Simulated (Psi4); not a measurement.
# C2H2FP (SMILES FC1=CP1): a chain of runs

We compute a geometry optimisation (B97-3c/def2-mTZVP), then vibrational wavenumbers of C2H2FP. 

The results are computed with Psi4 1.11.

### 1 The molecule

C2H2FP: 6 atoms, total charge 0, spin state singlet. As SMILES, `FC1=CP1`. The shape is that of a GFN2-xTB optimisation. The run starts from this shape.

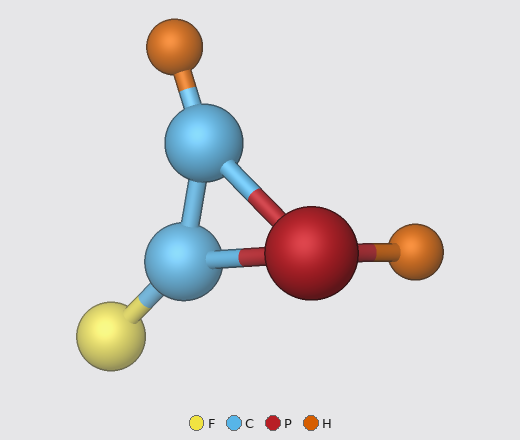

Viewed from a chosen angle; fluorine yellow, carbon blue, phosphorus red, hydrogen orange.

### 2 A structure relaxation at B97-3c/def2-mTZVP (density fitting) (run 1)

c2h2fp.dat reads:

```
memory 1600 mb

molecule {
  0 1
  F
  C 1 1.317091
  C 2 1.304468 1 143.20247
  P 2 1.826467 3 70.74285 1 -177.31539
  H 3 1.066092 2 145.97195 1 0.39984
  H 4 1.421782 2 97.71843 3 -94.07616
  units angstrom
}

set {
  geom_maxiter 60
}

E, wfn = optimize('b97-3c', return_wfn=True)
```

Command:

```sh
$ psi4 -n 1 c2h2fp.dat c2h2fp.out
```

c2h2fp.out:

```text
[...]
  Running in c1 symmetry.
[...]
  Nuclear repulsion =  141.515116558766863
[...]
  Multiplicity = 1
[...]
  Nalpha       = 19
  Nbeta        = 19
[...]
    Number of basis functions: 85
[...]
   @DF-RKS iter   1:  -517.99732089585382    1.84503e-01   1.01948e-02 DIIS/ADIIS
[...]
   @DF-RKS iter   7:  -518.37736025388108   -2.84217e-12   9.78563e-09 DIIS
[...]
    Orbital Energies [Eh]
    ---------------------
    Doubly Occupied:
       1A    -76.308663     2A    -24.288421     3A    -10.002763
       4A     -9.928455     5A     -6.366350     6A     -4.590286
       7A     -4.587933     8A     -4.584671     9A     -1.164990
      10A     -0.785910    11A     -0.561164    12A     -0.545270
      13A     -0.478290    14A     -0.438724    15A     -0.426338
      16A     -0.339729    17A     -0.291282    18A     -0.275739
      19A     -0.216407
[...]
  @DF-RKS Final Energy:  -518.37736025388108
   => Energetics <=
    Nuclear Repulsion Energy =            141.6436749801457893
    One-Electron Energy =                -996.0715162909964420
    Two-Electron Energy =                 381.1342307854273486
    DFT Exchange-Correlation Energy =     -45.0559299237183026
    Empirical Dispersion Energy =          -0.0278198047394648
    VV10 Nonlocal Energy =                  0.0000000000000000
    Total Energy =                       -518.3773602538810792
[...]
 Multipole Moments:
 ------------------------------------------------------------------------------------
     Multipole            Electronic (a.u.)      Nuclear  (a.u.)        Total (a.u.)
 ------------------------------------------------------------------------------------
 L = 1.  Multiply by 2.5417464519 to convert [e a0] to [Debye]
 Dipole X            :          1.1216669           -1.3180159           -0.1963490
 Dipole Y            :          1.0259899           -1.3845749           -0.3585851
 Dipole Z            :         -2.4909846            2.7533205            0.2623359
 Magnitude           :                                                    0.4857534
[...]
  -Total Gradient:
     Atom            X                  Y                   Z
    ------   -----------------  -----------------  -----------------
       1        0.000006451547     0.000061952454    -0.000041333220
       2        0.000042136828     0.000140705324     0.000152302074
       3        0.000002744704     0.000029526000     0.000178920849
       4       -0.000037685430    -0.000130372475    -0.000169881629
       5       -0.000024090506    -0.000006592396    -0.000085161960
       6       -0.000029507842     0.000011248169     0.000041498124
[...]
    Final optimized geometry and variables:
    Molecular point group: c1
    Full point group: C1
    Geometry (in Angstrom), charge = 0, multiplicity = 1:
    F
    C             1    1.321975
    C             2    1.287117      1  142.820519
    P             2    1.809502      3   72.710862      1 -178.281261
    H             3    1.073226      2  149.533069      1    0.192469
    H             4    1.443752      2   99.736569      3  -95.052093
    Psi4 run time: 0:00:20.19
[...]
```

The script printed:

```text
Optimizer: Optimization complete!
```

Run time: 22 s. Hardware: 1 thread of Intel Xeon 6975P-C (Granite Rapids), shared host; peak memory 0.56 GiB.

Steps, from the record of the run:

| step | energy from the first frame kept (eV) | largest force (eV/Å) |
| --- | --- | --- |
| 0 | 0.0000 | 1.3358 |
| 1 | -0.0255 | 0.3351 |
| 2 | -0.0285 | 0.1900 |
| 3 | -0.0298 | 0.0650 |
| 4 | -0.0302 | 0.0312 |
| 5 | -0.0303 | 0.0112 |

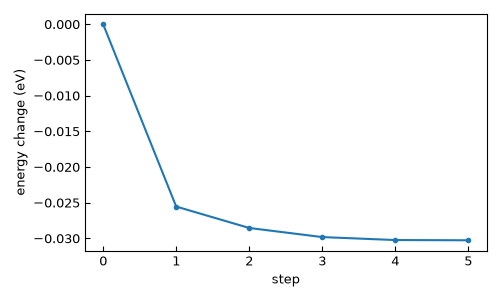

Energy along the run.

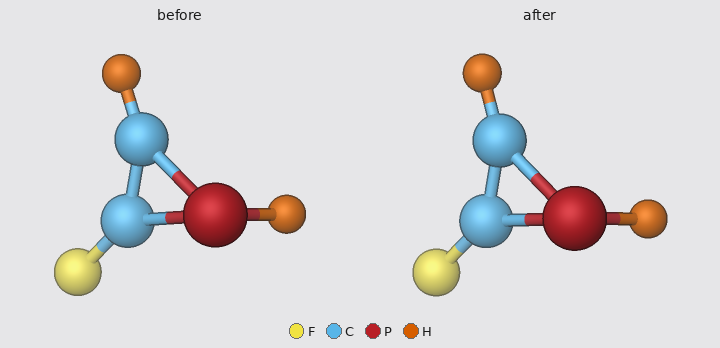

Before and after, at one scale.

After the run. Bond lengths: F1–C2 1.322 Å, C2–C3 1.287 Å, C2–P4 1.810 Å, C3–P4 1.883 Å, C3–H5 1.073 Å, P4–H6 1.444 Å. Angles: F1–C2–C3 142.8°, F1–C2–P4 144.4°, C3–C2–P4 72.7°, C2–C3–P4 66.6°, C2–P4–C3 40.7°, C2–C3–H5 149.5°, P4–C3–H5 143.9°, C2–P4–H6 99.7°, C3–P4–H6 100.6°.

### 3 The harmonic vibrations at B97-3c/def2-mTZVP (density fitting) (run 2)

run.py reads:

```python
import psi4

psi4.set_memory(1600000000)
psi4.set_num_threads(1)
psi4.set_output_file('run.log', False)

geom = psi4.geometry("""
0 1
F     -1.307368    -1.282468     0.871139
C     -0.473949    -0.521597     0.182585
C      0.775185    -0.326577    -0.058871
P     -0.362621     0.826478    -1.019329
H      1.801423    -0.597154     0.100619
H     -0.414495     1.957362    -0.123322
symmetry c1
""")

psi4.set_options({
    'reference': 'rks',
    't': 600.0,
    'rotational_symmetry_number': 1,
})

e_tot = psi4.frequencies("b97-3c")
print(f'b97-3c energy: {e_tot:.10f} Eh')
```

Command:

```sh
$ python run.py
```

run.log, shortened:

```text
[...]
  Running in c1 symmetry.
[...]
  Nuclear repulsion =  141.655805831347692
[...]
  Multiplicity = 1
[...]
  Nalpha       = 19
  Nbeta        = 19
[...]
    Number of basis functions: 85
[...]
   @DF-RKS iter   1:  -517.99286403372264    1.85750e-01   1.02680e-02 DIIS/ADIIS
[...]
   @DF-RKS iter  13:  -518.37735926801258   -1.12550e-11   5.43103e-09 DIIS
[...]
  @DF-RKS Final Energy:  -518.37735926801258
   => Energetics <=
    Nuclear Repulsion Energy =            141.6464586560314274
    One-Electron Energy =                -996.0773717107508674
    Two-Electron Energy =                 381.1375041230971306
    DFT Exchange-Correlation Energy =     -45.0561260597520246
    Empirical Dispersion Energy =          -0.0278242766382761
    VV10 Nonlocal Energy =                  0.0000000000000000
    Total Energy =                       -518.3773592680125830
[...]
 Multipole Moments:
[...]
  -Total Gradient:
     Atom            X                  Y                   Z
    ------   -----------------  -----------------  -----------------
       1       -0.000071952143    -0.000001476528    -0.000013593681
       2        0.000024987203     0.000101574626    -0.000174573660
       3       -0.000082124199     0.000133949418    -0.000238749920
       4       -0.000041623843     0.000184997039     0.000546527492
       5        0.000113329586    -0.000093969529     0.000157483688
       6        0.000025229869    -0.000201260931    -0.000326312491
[...]
  ==> Harmonic Vibrational Analysis <==
[...]
  Freq [cm^-1]                 332.8342            342.9578            603.7986
[...]
  IR activ [km/mol]             3.6268              7.2087             10.8264
[...]
  Freq [cm^-1]                 678.7176            704.3932            732.7616
[...]
  IR activ [km/mol]            14.8014             29.6944             21.0884
[...]
  Freq [cm^-1]                 915.0117            963.2786           1091.9546
[...]
  IR activ [km/mol]            33.2762             27.3967             195.6498
[...]
  Freq [cm^-1]                1802.0260           2175.9323           3244.9827
[...]
  IR activ [km/mol]            143.0779            211.5085             4.5824
[...]
  Total E_0, Enthalpy at 0 [K]                                                         -518.34640303 [Eh]
[...]
  Total H, Enthalpy at  600.00 [K]                                                     -518.33174322 [Eh]
[...]
```

The script printed:

```text
Warning: used thermodynamics relations inappropriate for low-frequency modes: ['332.8342' '342.9578' '603.7986']
b97-3c energy: -518.3773602538 Eh
```

Run time: 2.1 min. Hardware: 1 thread of Intel Xeon 6975P-C (Granite Rapids), shared host; peak memory 0.55 GiB.

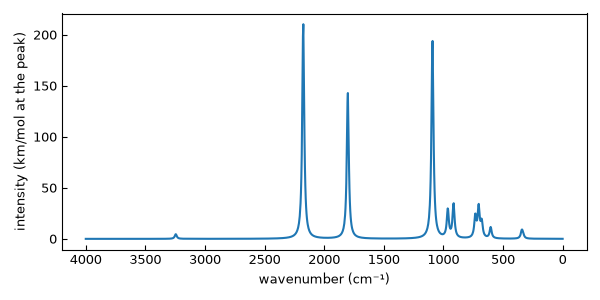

Harmonic infrared spectrum, unscaled, lines broadened by 10 cm⁻¹.

### 4 Summary of results

| quantity | value |
| --- | --- |
| run 1, B97-3c/def2-mTZVP: total energy at the end | -518.37736 Eh |
| run 1, B97-3c/def2-mTZVP: dipole moment | 1.23 D |
| run 1, B97-3c/def2-mTZVP: HOMO energy | -5.89 eV |
| run 1, B97-3c/def2-mTZVP: LUMO energy | -1.36 eV |
| run 1, B97-3c/def2-mTZVP: HOMO–LUMO gap | 4.53 eV |
| run 2, B97-3c/def2-mTZVP: lowest harmonic wavenumber | 333 cm⁻¹ |
| run 2, B97-3c/def2-mTZVP: highest harmonic wavenumber | 3245 cm⁻¹ |
| run 2, B97-3c/def2-mTZVP: zero-point energy | 81.3 kJ/mol |
| run 2, B97-3c/def2-mTZVP: ideal-gas entropy at 600 K (symmetry number 1 as used) | 81.2 cal/(mol K) |

What this shows: The optimisation (run 1, B97-3c/def2-mTZVP) took 6 steps and changed the energy by -0.030 eV. All 12 modes (run 2, B97-3c/def2-mTZVP) are real, so the shape is a minimum at this level.
